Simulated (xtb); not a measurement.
# CH7BClPSi (SMILES BC[SiH](P)Cl): GFN1-xTB

Aim: the vertical ionisation energy of CH7BClPSi at GFN1-xTB, from 2 runs. 

Program for the calculation: xtb 6.7.1.

21 further runs of the same task are left out: 21 set aside as unsound or not needed.

## (1) The structure to begin with

The species is CH7BClPSi (12 atoms), meant as a singlet with charge 0. SMILES: `BC[SiH](P)Cl`. The shape is that of a GFN2-xTB optimisation. This is one conformer, not always the lowest.

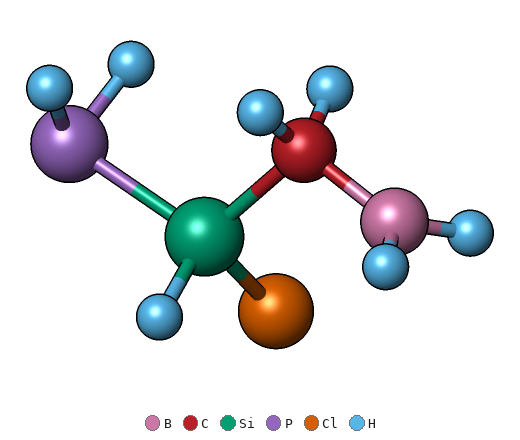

The structure, seen from a chosen angle (boron pink, carbon red, silicon teal, phosphorus purple, chlorine orange, hydrogen blue).

## (2) Energy and gradient at GFN1-xTB

The input, xtb.inp:

```
$chrg 0
$spin 0
$end
```

The input, mol.xyz:

```xyz
12

B     -0.23196     1.71864     1.22518
C     -0.40108     0.22504     0.83300
Si     0.55079    -0.07504    -0.81092
P      0.35377    -2.19203    -1.57159
Cl    -0.15742     1.14722    -2.25724
H     -1.02836     2.50959     0.89821
H      0.71454     2.05845     1.82276
H     -1.43836    -0.06795     0.66754
H      0.02789    -0.46320     1.56058
H      1.98207     0.20110    -0.65292
H     -1.01310    -2.28189    -1.36262
H      0.64121    -2.77993    -0.35199
```

Command:

```console
xtb --json --gfn1 --input xtb.inp --grad -- mol.xyz | tee xtb.out
```

Output:

```text
* xtb version 6.7.1
[...]
[WARNING] Please study the warnings concerning your input carefully
-1- prog_main_parseArguments: The use of '--gfn1' is discouraged, please use '--gfn 1' next time
########################################################################
[...]
          :  # basis functions                  52          :
[...]
          :  # electrons                        30          :
[...]
          :  Hamiltonian                  GFN1-xTB          :
[...]
          :  net charge                          0          :
          :  unpaired electrons                  0          :
[...]
   *** convergence criteria satisfied after 11 iterations ***
[...]
         ::                     SUMMARY                     ::
         :::::::::::::::::::::::::::::::::::::::::::::::::::::
         :: total energy             -16.078673106269 Eh    ::
         :: gradient norm              0.033231625746 Eh/a0 ::
         :: HOMO-LUMO gap              3.747340586532 eV    ::
         ::.................................................::
         :: SCC energy               -16.211222064468 Eh    ::
         :: -> electrostatic           0.003911926311 Eh    ::
         :: repulsion energy           0.138070678657 Eh    ::
         :: dispersion energy         -0.005521720458 Eh    ::
         :: halogen bond corr.         0.000000000000 Eh    ::
         :: add. restraining           0.000000000000 Eh    ::
         :: total charge               0.000000000000 e     ::
         :::::::::::::::::::::::::::::::::::::::::::::::::::::
[...]
        15        2.0000           -0.3968609             -10.7991 (HOMO)
        16                         -0.2591487              -7.0518 (LUMO)
[...]
     #   Z sym  total        # sym  WBO       # sym  WBO       # sym  WBO
 ---------------------------------------------------------------------------
     1   5 B    3.238 --     2 C    1.118     6 H    0.968     7 H    0.966
                             3 Si   0.126
     2   6 C    3.966 --     1 B    1.118     8 H    0.922     9 H    0.921
                             3 Si   0.916
     3  14 Si   4.704 --     5 Cl   1.401     4 P    1.123    10 H    0.920
                             2 C    0.916     1 B    0.126
     4  15 P    3.127 --     3 Si   1.123    12 H    0.944    11 H    0.936
     5  17 Cl   1.479 --     3 Si   1.401
     6   1 H    0.996 --     1 B    0.968
     7   1 H    0.995 --     1 B    0.966
     8   1 H    1.007 --     2 C    0.922
     9   1 H    1.006 --     2 C    0.921
    10   1 H    0.993 --     3 Si   0.920
[...]
          | TOTAL ENERGY              -16.078673106269 Eh   |
          | GRADIENT NORM               0.033231625746 Eh/α |
          | HOMO-LUMO GAP               3.747340586532 eV   |
           -------------------------------------------------
[...]
```

Standard error:

```text
normal termination of xtb
```

Wall time 0.029 s (1 thread of Intel Xeon 6975P-C (Granite Rapids), shared host).

## (3) The doublet cation, same level

The input, coord:

```
$coord
     -0.438340871868      3.247758906827      2.315254653369  b
     -0.757931354065      0.425263967086      1.574141861813  c
      1.040842252183     -0.141805048392     -1.532416708982  si
      0.668528411109     -4.142336356963     -2.969874680201  p
     -0.297480686539      2.167931604693     -4.265565397550  cl
     -1.943318757520      4.742437785100      1.697370902400  h
      1.350284905090      3.889906741236      3.444517190923  h
     -2.718106468617     -0.128406890168      1.261467777233  h
      0.052704461616     -0.875321140927      2.949068795568  h
      3.745569459837      0.380023923662     -1.233839981291  h
     -1.914481536858     -4.312147146522     -2.574978611938  h
      1.211711288371     -5.253306345631     -0.665164698607  h
$end
```

Command:

```console
xtb coord --grad --chrg 1 -u 1 --gfn1 --json -P 1 > run.log 2> xtb.err
```

Output, shortened:

```text
* xtb version 6.7.1
[...]
[WARNING] Please study the warnings concerning your input carefully
-1- prog_main_parseArguments: The use of '--gfn1' is discouraged, please use '--gfn 1' next time
########################################################################
[...]
          :  # basis functions                  52          :
[...]
          :  # electrons                        29          :
[...]
          :  Hamiltonian                  GFN1-xTB          :
[...]
          :  net charge                          1          :
          :  unpaired electrons                  1          :
[...]
   *** convergence criteria satisfied after 16 iterations ***
[...]
         ::                     SUMMARY                     ::
         :::::::::::::::::::::::::::::::::::::::::::::::::::::
         :: total energy             -15.577464183104 Eh    ::
         :: gradient norm              0.044052221534 Eh/a0 ::
         :: HOMO-LUMO gap              4.401670590813 eV    ::
         ::.................................................::
         :: SCC energy               -15.710013141300 Eh    ::
         :: -> electrostatic           0.092408948065 Eh    ::
         :: repulsion energy           0.138070678653 Eh    ::
         :: dispersion energy         -0.005521720458 Eh    ::
         :: halogen bond corr.         0.000000000000 Eh    ::
         :: add. restraining           0.000000000000 Eh    ::
         :: total charge               1.000000000000 e     ::
         :::::::::::::::::::::::::::::::::::::::::::::::::::::
[...]
        15        1.0137           -0.6030569             -16.4100 (HOMO)
        16                         -0.4412985             -12.0083 (LUMO)
[...]
          | TOTAL ENERGY              -15.577464183104 Eh   |
          | GRADIENT NORM               0.044052221534 Eh/α |
          | HOMO-LUMO GAP               4.401670590813 eV   |
           -------------------------------------------------
[...]
```

Standard error:

```text
normal termination of xtb
```

Wall time 0.033 s (1 thread of Intel Xeon 6975P-C (Granite Rapids), shared host).

## (4) What came out

Level: GFN1-xTB.

| quantity | value |
| --- | --- |
| singlet CH7BClPSi: total energy | -16.07867 Eh |
| singlet CH7BClPSi: dipole moment | 2.42 D |
| singlet CH7BClPSi: HOMO energy | -10.80 eV |
| singlet CH7BClPSi: LUMO energy | -7.05 eV |
| singlet CH7BClPSi: HOMO–LUMO gap | 3.75 eV |
| singlet CH7BClPSi: dispersion energy | -14.50 kJ/mol |
| singlet CH7BClPSi: largest force on an atom | 0.936 eV/Å |
| doublet cation: total energy | -15.57746 Eh |
| doublet cation: HOMO energy (partly filled) | -16.41 eV |
| doublet cation: LUMO energy | -12.01 eV |
| doublet cation: dispersion energy | -14.50 kJ/mol |
| doublet cation: largest force on an atom | 1.806 eV/Å |
| vertical ionisation energy (to the doublet cation) | 13.639 eV |

Removing an electron at fixed nuclei costs 13.64 eV (1316 kJ/mol). The largest force (singlet CH7BClPSi) is 0.94 eV/Å: the shape isn't a stationary point for this species at this level. xTB total energies overstate such differences by several eV unless an empirical shift is taken off; none is applied here. Mulliken charges (doublet cation) run from -0.16 on C2 to +0.42 on Si3.
